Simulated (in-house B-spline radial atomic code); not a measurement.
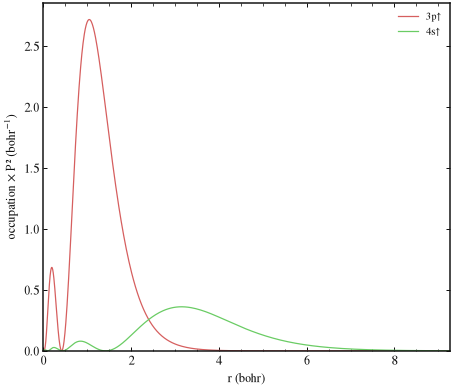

The calcium ion Ca⁺ in the configuration [Ar] 4s1 (high spin). Computed with an in-house B-spline radial code: scalar-relativistic (spin-free one-electron X2C) PBEsol, spin-polarised, spherical fractional occupations, Fermi nucleus, basis-set limit. Radial functions and radii carry no picture-change correction.

The plot shows the radial probability densities P² of 4s up and 3p up, each times its occupation.

> Describe it and give its main numbers.

3p up: outer maximum at 1.05 bohr, ⟨r⟩ = 1.27 bohr, 1 node, eigenvalue −34.8 eV; 4s up: outer maximum at 3.15 bohr, ⟨r⟩ = 3.57 bohr, 3 nodes, eigenvalue −9.36 eV.

Run time: the run behind this needed 0.24 s (wall time) on one thread (processor not recorded).
